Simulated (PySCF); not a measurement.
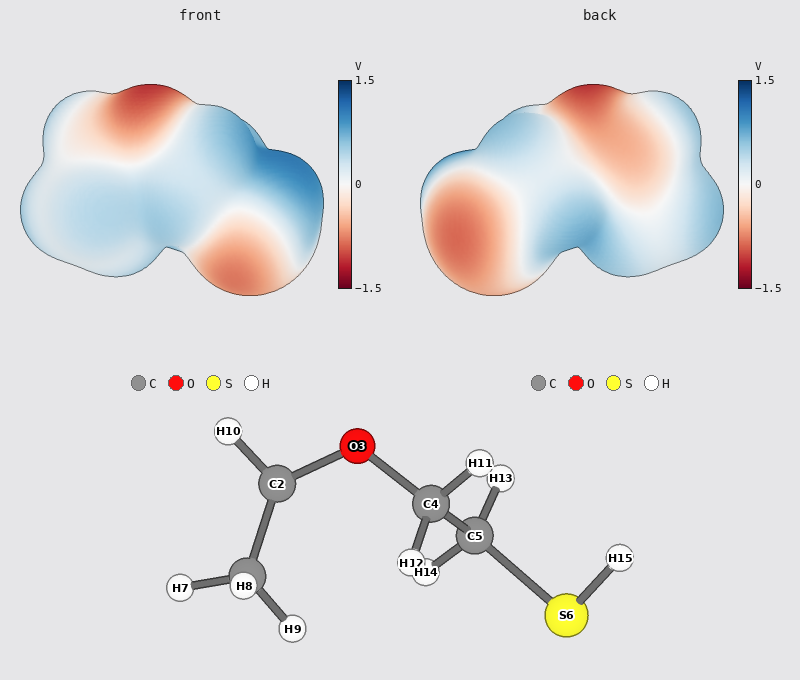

Figure 1: C4H9OS (SMILES C[CH]OCCS) (doublet). The molecular electrostatic potential painted on the density surface at 0.001 e/bohr³, seen from the front and from behind; the colour scale runs from red (negative) to blue (positive). The bare structure is drawn below in the same view.

Geometry: GFN2-xTB.

All numbers below come from UKS B3LYP, pcH-1 on C H O S, non-relativistic, mean-field spin-orbit, GIAO in PySCF 2.14.0, density-fitted response routines.

```xyz
15

C     1.9717   -0.3693   -0.6145
C     1.4390   -0.6106    0.7498
O     0.4356    0.1364    1.3167
C    -0.5263    0.7132    0.4746
C    -1.5362   -0.3285   -0.0114
S    -2.7371    0.3872   -1.1782
H     2.7921   -1.0576   -0.7947
H     2.3541    0.6532   -0.7369
H     1.2183   -0.5265   -1.3892
H     2.0749   -1.0161    1.5164
H    -1.0360    1.4664    1.0844
H    -0.0654    1.2113   -0.3866
H    -2.0733   -0.7712    0.8268
H    -1.0296   -1.1200   -0.5631
H    -3.2863    1.2403   -0.3161
```

**Which sites attract a positive test charge, and which a negative one?**

A positive charge is drawn to the negative regions and a negative charge to the positive ones. The most negative region (about −1.1 V) lies over O3, the most positive (about +1.0 V) over H15. O3 is a likely acceptor of a hydrogen bond.

Time and hardware: the PySCF run behind this (15 atoms in its input) took 50 s of wall time on one thread of Arm Neoverse V2, with a peak memory of 0.99 GiB. The host was shared with other jobs, which can slow a run.
